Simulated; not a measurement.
# HF (hydrogen fluoride): SVWN5/3-21G

Aim: the electronic atomisation energy of HF (hydrogen fluoride) at SVWN5/3-21G, from 3 runs. 

The calculation is run with an electronic-structure code.

57 further runs of the same task are left out: 1 that didn't finish, 56 set aside as unsound or not needed.

### Step 1. Starting point

HF has 2 atoms, charge 0, and is taken as a singlet. As SMILES, `F`. The coordinates come from a PBE0-D4/def2-TZVP relaxation.

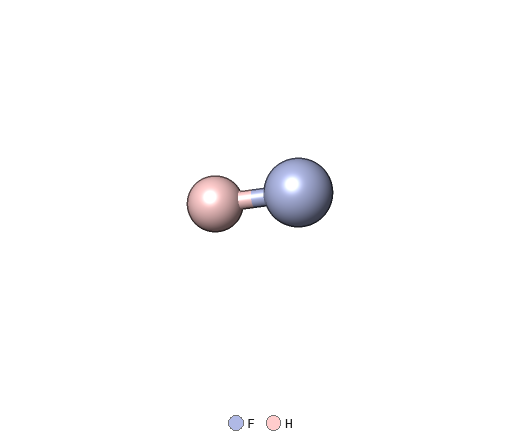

The structure, seen from a chosen angle (fluorine light blue, hydrogen pink).

### Step 2. A single-point energy at SVWN5/3-21G

File job.yaml:

```yaml
basis:
  gaussian: {orbitals: 3-21G.json}
crystal:
  periodic: [false, false, false]
  atoms:
    - {symbol: F, position_ang: [-0.390000, 0.144600, -0.196400]}
    - {symbol: H, position_ang: [0.390000, -0.144600, 0.196400]}
hamiltonian: {xc: {name: SVWN5}}
accuracy: high
```

The basis set 3-21G is read from a file made from the Basis Set Exchange's data (not shown).

Started as:

```
$ dft run job.yaml --threads 1 --pin off --max-ram 2610MiB --events-out events.jsonl --progress --plain --runs-dir runs
```

What it wrote:

```text
Warning: RAYON_NUM_THREADS=1 ignored (pool sized by the plan → 1); use --threads N
Functional definition: SVWN5
  name "SVWN5"
  exchange = slater_x
  correlation = vwn5_c
151 factors; integrals over basis functions are off by at most 4.4e-9 eV
mean field evaluation 1: about -2698.5227 eV, gradient 2.9e1 eV
mean field evaluation 2: about -2697.6590 eV, gradient 3.9e1 eV
mean field evaluation 4: about -2699.6240 eV, gradient 3.3e-1 eV
mean field evaluation 8: about -2699.6229 eV, gradient 5.5e-3 eV
mean field evaluation 16: about -2699.6229 eV, gradient 1.2e-8 eV
mean field -2699.62288520 eV, -99.2093111608 hartree, gradient 1.2e-8 eV, S^2 0.000000; 0 other end points of the search recorded, 0 dependent functions left out
reference -2699.62288595 eV, -99.2093111884 hartree; 5, 5 occupied and 6, 6 virtual orbitals, 151 factors
Total energy: -2699.62288595 eV, -99.2093111884 hartree
```

Run time: 0.14 s. Hardware: 1 thread of Arm Neoverse V2, shared host.

### Step 3. The F atom at the same level

File in.yaml:

```yaml
crystal:
  periodic: [false, false, false]
  atoms:
    - {symbol: F, position_ang: [0.000000, 0.000000, 0.000000]}
basis:
  gaussian:
    orbitals: 3-21G.json
magnetization:
  spin_polarized: true
  initial_magnetization: 1
hamiltonian:
  xc: {name: SVWN5}
accuracy: high
```

The basis set 3-21G is read from a file made from the Basis Set Exchange's data (not shown).

Run the same way, it converges to -98.52120 Eh (log not shown).

### Step 4. The H atom, same level

File input.yaml:

```yaml
crystal:
  periodic: [false, false, false]
  atoms:
    - {symbol: H, position_ang: [0.000000, 0.000000, 0.000000]}
basis:
  gaussian:
    orbitals: 3-21G.json
magnetization:
  spin_polarized: true
  initial_magnetization: 1
hamiltonian:
  xc: {name: SVWN5}
accuracy: high
```

The basis set 3-21G is read from a file made from the Basis Set Exchange's data (not shown).

Run the same way, it converges to -0.47288 Eh (log not shown).

### Step 5. Outcome

Level: SVWN5/3-21G.

| quantity | value |
| --- | --- |
| molecule: total energy | -99.20931 Eh |
| F atom: total energy | -98.52120 Eh |
| F atom: ⟨S²⟩ | 0.750 |
| H atom: total energy | -0.47288 Eh |
| H atom: ⟨S²⟩ | 0.750 |
| electronic atomisation energy | 5.856 eV |

Taking the molecule apart into free atoms costs 5.86 eV (565 kJ/mol), before zero-point energy and without spin-orbit coupling. The basis has no polarisation functions, which makes bonds too weak.
